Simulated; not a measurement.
Single-point calculation of AsH3 (charge +1)

AsH3, charge +1, multiplicity 2, computed with CCSD(T)/def2-TZVPP, UHF.

The geometry was optimised with PBE0/def2-SVP.

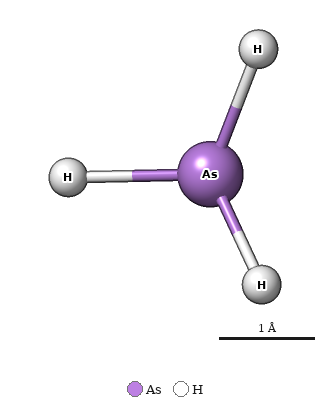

*The structure as given in the input (ball-and-stick view, seen at a tilt).*

Bond lengths as drawn: As–H 1.50 Å.

### Input
```yaml
crystal:
  periodic: [false, false, false]
  atoms:
    - symbol: As
      position_ang: [-0.106736, 0.241171, -0.171137]
    - symbol: H
      position_ang: [0.352287, 0.822895, 1.132612]
    - symbol: H
      position_ang: [-1.263136, -0.699003, -0.004762]
    - symbol: H
      position_ang: [1.017584, -0.365164, -0.956713]
basis:
  gaussian:
    orbitals: def2-TZVPP
total_charge: 1
magnetization:
  spin_polarized: true
  initial_magnetization: 1
correlation:
  method: ccsd_t
  frozen_orbitals: {As: 9, H: 0}
scf:
  omitted_lower_state_checks: [cluster_reference, increment]
```

Command:
```bash
dft run molecule.yaml --threads 1 --pin off --max-ram 3480MiB --events-out events.jsonl --progress --plain --runs-dir runs
```

### Log
```
Functional definition: HF
  name "HF"
  exchange = exact_x
  correlation = 0
these checks for a lower state are left out or cut short: cluster_reference, increment
540 factors; integrals over basis functions are off by at most 8.9e-4 eV
mean field evaluation 1: about -60833.6774 eV, gradient 7.9e0 eV
mean field evaluation 2: about -60833.6785 eV, gradient 7.9e0 eV
mean field evaluation 4: about -60834.2637 eV, gradient 1.6e0 eV
mean field evaluation 8: about -60834.2816 eV, gradient 2.8e-4 eV
mean field -60834.28161118 eV, -2235.6186142537 hartree, gradient 3.1e-6 eV, S^2 0.756315; 0 other end points of the search recorded, 0 dependent functions left out
9 core orbitals not correlated: weight in the atoms' cores, before any rotation towards them, 1.000 or more for the frozen orbitals, at most 0.000 for the correlated occupied ones
reference -60834.28161118 eV, -2235.6186142537 hartree; 9, 8 occupied and 72, 73 virtual orbitals, 540 factors
second order -6.76855795 eV of doubles, -0.00000000 eV of singles
cycle   1  -6.94335140 eV  change   -1.7e-1 eV  update   6.1e-2
cycle   2  -7.21669075 eV  change   -2.7e-1 eV  update   2.0e-2
cycle   3  -7.23472309 eV  change   -1.8e-2 eV  update   7.8e-3
cycle   4  -7.23429757 eV  change    4.3e-4 eV  update   2.3e-3
cycle   5  -7.23446523 eV  change   -1.7e-4 eV  update   7.7e-4
cycle   6  -7.23431708 eV  change    1.5e-4 eV  update   3.1e-4
cycle   7  -7.23439643 eV  change   -7.9e-5 eV  update   1.0e-4
cycle   8  -7.23441769 eV  change   -2.1e-5 eV  update   3.0e-5
cycle   9  -7.23441407 eV  change    3.6e-6 eV  update   1.0e-5
perturbative correction -0.20291800 eV, -0.0074570989 hartree
Total energy: -60841.71894324 eV, -2235.8919311659 hartree
Checks for a lower state left out: cluster_reference, increment
```

### Results in brief

```csv
quantity,value
outcome,converged
total energy,−2235.891931 hartree
SCF energy,−2235.618614 hartree
MP2 energy,−2235.867354 hartree
CCSD energy,−2235.884474 hartree
correlation energy,−0.273317 hartree
(T) correction,−0.007457 hartree
basis functions,90
T1 diagnostic,0.010
⟨S²⟩,0.756
SCF solution under orbital rotations,stable
hardware,"1 thread of Intel Xeon @ 2.50GHz (Skylake/Cascade Lake), 32 GiB of memory available, shared host"
wall time,7.5 s
peak memory,0.4 GiB
```
